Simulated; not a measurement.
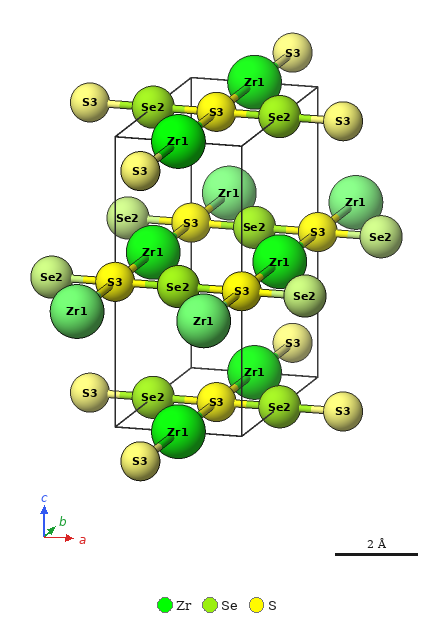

Figure 1. The structure as given in the input (ball-and-stick view of the cell 2 times as large as that of the calculation, set on its symmetry axes, seen slightly off an axis; neighbours outside the cell are drawn fainter; atoms are numbered from 1 in the order of the input). An atom can appear more than once, as a periodic image.

**Run report: ZrSeS, single-point calculation**

ZrSeS (Immm, 3 atoms in the cell), computed with DFT PBE, scalar-relativistic, plane waves, PAW, no spin polarisation.

The structure was made by a generator, so it may or may not be a known phase. Figures and captions count atoms from 1; the log counts them from 0 in places.

The input
```yaml
crystal:
  lattice:
    - [-1.6327349, 3.17690108, 3.68531664]
    - [1.6327349, -3.17690108, 3.68531664]
    - [1.6327349, 3.17690108, -3.68531664]
  atoms:
    - { symbol: Zr, position: [0.0, 0.5, 0.5] }
    - { symbol: Se, position: [0.5, 0.0, 0.5] }
    - { symbol: S, position: [0.5, 0.5, 0.0] }
basis:
  ecutwfc: 420
kpoints:
  mp_grid: { grid: [6, 6, 6] }
hamiltonian:
  xc: pbe
scf:
  occupations: { method: gaussian, width: 0.1 }
  lower_state_search: "off"
output:
  forces: true
  stress: true
  eigenvalues: true
```

Hardware: 1 thread of AMD EPYC (Zen 3), 189 GiB of memory available, shared host.

Launch command:
```bash
dft run input.yaml --threads 1 --pin off --max-ram 2560MiB --backend cpu --events-out ev --progress --plain --runs-dir out
```

The program's output
```
Engine: dft, x86_64-unknown-linux-gnu
Pseudopotentials: kind: paw
Pseudopotential: Zr, paw, valence charge 12, recommended cutoff 420 eV (normal), Zr.paw
Pseudopotential: Se, paw, valence charge 16, recommended cutoff 420 eV (normal), Se.paw
Pseudopotential: S, paw, valence charge 6, recommended cutoff 420 eV (normal), S.paw
Functional definition: PBE
  parameter kappa = 0.804
  parameter beta = 0.06672455060314922
  exchange = pbe_x(kappa = kappa, mu = beta*pi^2/3)
  correlation = pbe_c(beta = beta)
Crystal: 3 atoms, lattice volume = 76.463 Å³
Basis set: ecut = 420 eV, 1527 PW (Γ), exchange–correlation on 72×72×72 points (8 copies of the dense FFT grid, shifted against one another)
Bands: 21, of which v1, the nominal top of the filled ones, is band 17 counted from 1 (16 counted from 0)
Symmetry: 8 space group operations
Space group: Immm (ITA 71), of the structure as read, at distance tolerance 4.2e-5 Å
k-points: 46 of 216
Non-local potential: Zr, projectors of the file, l = 0: 3, l = 1: 2, l = 2: 2, l = 3: 2
Non-local potential: Se, projectors of the file, l = 0: 2, l = 1: 2, l = 2: 3, l = 3: 1
Non-local potential: S, projectors of the file, l = 0: 2, l = 1: 2, l = 2: 2
PAW form: soft (Blöchl's): semilocal exchange-correlation on the pseudo side does not see the compensation charge
PAW one-centre angular grid: Zr, 590 points (default); XC on 64 Gauss nodes
PAW one-centre angular grid: Se, 590 points (default); XC on 64 Gauss nodes
PAW one-centre angular grid: S, 110 points (default); XC on 64 Gauss nodes
Initial density: superposition of atomic densities (neutral atoms: chi_scale 0, normalization atom), corrected by the library's trained network
Initial wavefunctions: pseudopotential atomic-orbital guess
Functional: x = pbe(κ = 0.804, μ = 0.2195149727645171), c = pbe(β = 0.06672455060314922)
SCF iter   1: F=—  HF=-10537.588324 eV  |F-HF|=—  |Δ(HF+E_count)|=         —  Δρ=3.18e-2  dr2=3.14e0  ethr=1.77e-3  ⟨swp⟩=5.8  Hψ=4981  notcnv=0
preconditioner: auto → Kerker (q_TF=auto, 2.384 Å⁻¹)  [metal: Δε(μ)=0.016 eV  Ē_g=5.364 eV  σ=0.100 eV  W_gap=0.09  n_scr=16 (ndim 8)  ℏωp=15.3 eV  f_vac=0.000  D(μ)=4.40/eV (n_scr^D=48)]
SCF iter   2: F=—  HF=-10537.179461 eV  |F-HF|=—  |Δ(HF+E_count)|=   4.09e-1  Δρ=9.46e-3  dr2=1.29e-1  ethr=1.77e-3  ⟨swp⟩=2.3  Hψ=1740  notcnv=0
SCF iter   3: F=—  HF=-10537.156773 eV  |F-HF|=—  |Δ(HF+E_count)|=   2.27e-2  Δρ=5.64e-3  dr2=5.23e-2  ethr=3.80e-4  ⟨swp⟩=2.1  Hψ=1414  notcnv=0
SCF iter   4: F=—  HF=-10537.147733 eV  |F-HF|=—  |Δ(HF+E_count)|=   9.04e-3  Δρ=2.52e-3  dr2=1.31e-2  ethr=1.54e-4  ⟨swp⟩=2.1  Hψ=1457  notcnv=0
SCF iter   5: F=—  HF=-10537.145026 eV  |F-HF|=—  |Δ(HF+E_count)|=   2.71e-3  Δρ=7.36e-4  dr2=6.39e-4  ethr=3.84e-5  ⟨swp⟩=2.0  Hψ=1710  notcnv=0
SCF iter   6: F=—  HF=-10537.145175 eV  |F-HF|=—  |Δ(HF+E_count)|=   1.50e-4  Δρ=2.04e-4  dr2=4.82e-5  ethr=1.88e-6  ⟨swp⟩=2.3  Hψ=1275  notcnv=0
SCF iter   7: F=—  HF=-10537.145239 eV  |F-HF|=—  |Δ(HF+E_count)|=   6.33e-5  Δρ=7.06e-5  dr2=1.00e-5  ethr=1.42e-7  ⟨swp⟩=2.0  Hψ=1243  notcnv=0
SCF iter   8: F=—  HF=-10537.145240 eV  |F-HF|=—  |Δ(HF+E_count)|=   1.67e-6  Δρ=2.77e-5  dr2=1.77e-6  ethr=2.95e-8  ⟨swp⟩=2.0  Hψ=1072  notcnv=0
SCF iter   9: F=—  HF=-10537.145240 eV  |F-HF|=—  |Δ(HF+E_count)|=   3.02e-9  Δρ=7.40e-6  dr2=1.09e-7  ethr=5.21e-9  ⟨swp⟩=1.9  Hψ=1053  notcnv=0
SCF iter  10: F=-10537.145240 eV  HF=-10537.145240 eV  |F-HF|=9.38e-9  |Δ(HF+E_count)|=  4.07e-10  Δρ=2.61e-6  dr2=1.34e-8  ethr=2.94e-10  ⟨swp⟩=4.3  Hψ=3362  notcnv=0
SCF 1 converged in 10 iterations: F = -10537.145240 eV  dr2 = 1.34e-8
  greatest PAW one-centre occupation: 1.000 electrons in one spin orbital (limit 2), on the Se atom at site 1 (counted from 0), in its partial waves of l = 2
```

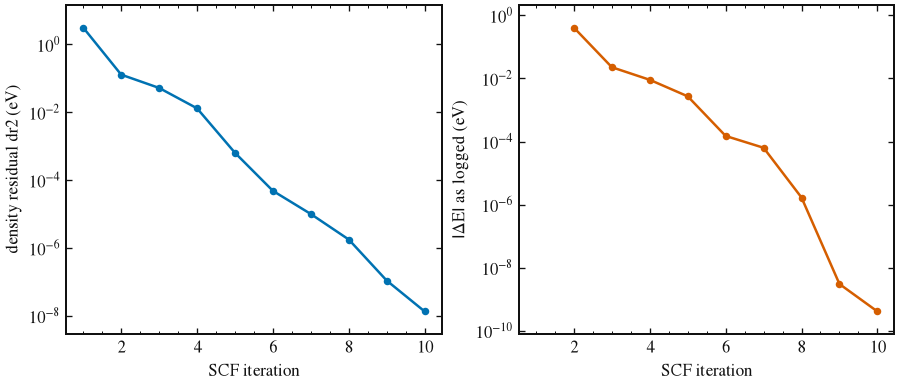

Figure 2. Convergence of the self-consistent field: density residual dr2 and size of the energy change against the SCF iteration. The residual falls at every step.

```
SCF converged after 10 iterations
Free energy (F): -10537.145240 eV
Harris-Foulkes:  -10537.145240 eV  (|F-HF|=9.38e-9)
Internal energy: -10537.120273 eV  (E = F + TS)
E sigma→0 (E₀):  -10537.132757 eV
Entropy (-TS):   -0.024967 eV (-8.322 meV/atom)
Fermi energy:    9.256758 eV
--- Per-component energies (eV) ---
  E_band       = -583.603594
  E_kinetic    = 587.671615
  E_local      = -4213.755539  (includes V_loc(G=0)·N_el)
  E_nonlocal   = -479.323929
  E_hartree    = 1887.373549
  E_xc         = -370.166496
  E_vxc        = -385.577578  (∫ρ·V_xc dr)
  E_paw        = -5467.343206  (= ΣΔE_a)
  E_vpaw       = 132.637628  (= ΣTr[D̂ρ^β])
  E_aug_tail   = -0.000575  (compensation charges beyond the density's cutoff)
  E_ewald      = -2481.575692
  E_smearing   = -0.024967  (= −TS)
  E_closure    = -0.000000  (closes the sum)
  Σ components = -10537.145240   (vs F -10537.145240, Δ=0.00e0)
--- Forces (eV/Å), atoms counted from 1 ---
  atom   1  Zr     0.00000000     0.00000000     0.00000000
  atom   2  Se     0.00000000     0.00000000     0.00000000
  atom   3  S     -0.00000000    -0.00000000    -0.00000000
  max |Σ_I F_I| component: 2.96e-29 eV/Å
--- Stress (GPa, compression-positive) ---
      220.953821       0.000000      -0.000000
        0.000000     -10.684347       0.000000
       -0.000000       0.000000      -6.145484
  P = ⅓ Tr σ = 68.0413 GPa (680.413 kbar)
--- Band table (eV; the first three rows and the last of 46) ---
  k-point 0: bands = ["-41.9780", "-41.5194", "-41.5113", "-41.1245", "-41.1237", "-40.6752", "-18.7868", "-18.7462", "-18.2347", "-13.3035", "-4.2614", "-0.0343", "0.2195", "4.1950", "6.1105", "8.1095", "8.5307", "9.1159", "11.0430", "11.3417", "12.2214"]
  k-point 1: bands = ["-41.9697", "-41.5193", "-41.5112", "-41.1244", "-41.1236", "-40.6666", "-18.7773", "-18.7365", "-18.3359", "-12.9647", "-5.6521", "0.2751", "0.5810", "6.0461", "6.8278", "8.4930", "8.5018", "9.1248", "9.1424", "9.6550", "10.7054"]
  k-point 2: bands = ["-41.9531", "-41.5190", "-41.5109", "-41.1243", "-41.1235", "-40.6495", "-18.7576", "-18.7171", "-18.5331", "-11.9581", "-8.1024", "1.2865", "1.6678", "5.6576", "6.0016", "8.2970", "9.2053", "9.4075", "9.5847", "9.7956", "10.5995"]
  k-point 45: bands = ["-41.9780", "-41.5194", "-41.5113", "-41.1245", "-41.1236", "-40.6750", "-18.7897", "-18.7502", "-18.2351", "-13.2846", "-4.2663", "-0.2244", "-0.0756", "4.1297", "7.0358", "9.0472", "9.4922", "10.0342", "11.0800", "11.1805", "11.5495"]
```

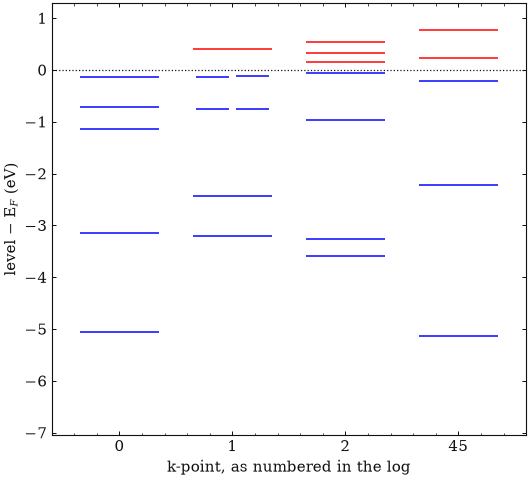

Figure 3. Kohn–Sham levels near the Fermi level (dotted) at the few k-points that the log prints; levels within 0.02 eV of each other stand side by side. The system is metallic on the full mesh.

Key numbers

| quantity | value |
| --- | --- |
| outcome | converged |
| space group (tolerance 0.01 Å) | Immm (71) |
| electrons treated | 34 |
| free energy | −10537.1452 eV |
| Fermi energy | 9.257 eV |
| gap on the k-point mesh | none (metallic) |
| pressure | 68.04 GPa |
| largest force (length of the vector) | under 0.001 eV/Å |
| wall time | 9.3 s |
| peak memory | 0.42 GiB |
